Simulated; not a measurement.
# HfC/GaN/HfC, plane by plane

A film of GaN between HfC on both sides, with empty space beyond the electrodes. The picture shows the structure after relaxing the atoms with PBE.

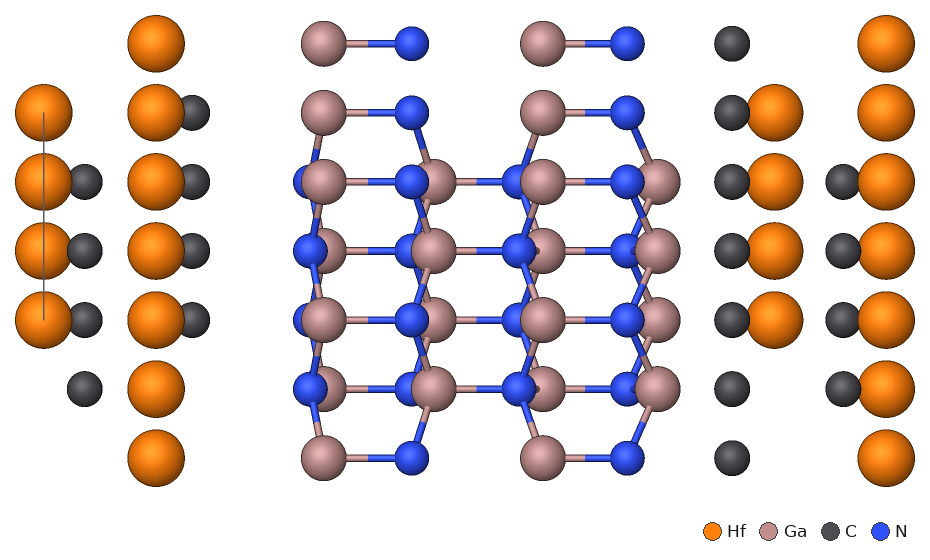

GaN has the wurtzite structure here. Left to right the picture shows four planes of HfC, eight planes that each hold Ga or N, and four planes of HfC. From its first to its last plane the GaN film measures 8.26 Å. Next to it the electrodes' nearest planes stand 2.81 Å away on the left and 1.78 Å on the right. To share one net in the plane, the materials are stretched (+) or compressed (−) along the interface: GaN by +2.1 %.

| plane | atoms | distance to the next (Å) |
| --- | --- | --- |
| 1 | 1 Hf | 0.97 |
| 2 | 1 C | 1.70 |
| 3 | 1 Hf | 0.86 |
| 4 | 1 C | 2.81 |
| 5 | 1 N | 0.32 |
| 6 | 1 Ga | 2.09 |
| 7 | 1 N | 0.52 |
| 8 | 1 Ga | 2.03 |
| 9 | 1 N | 0.57 |
| 10 | 1 Ga | 2.01 |
| 11 | 1 N | 0.72 |
| 12 | 1 Ga | 1.78 |
| 13 | 1 C | 1.01 |
| 14 | 1 Hf | 1.64 |
| 15 | 1 C | 1.02 |
| 16 | 1 Hf |  |

Cost of the run (relaxation of atoms, PBE, HfGaCN, 16 atoms, k-mesh 8×8×1, cutoff 420 eV): 1.8 min of wall time on 4 threads of Arm Neoverse V2, shared host.
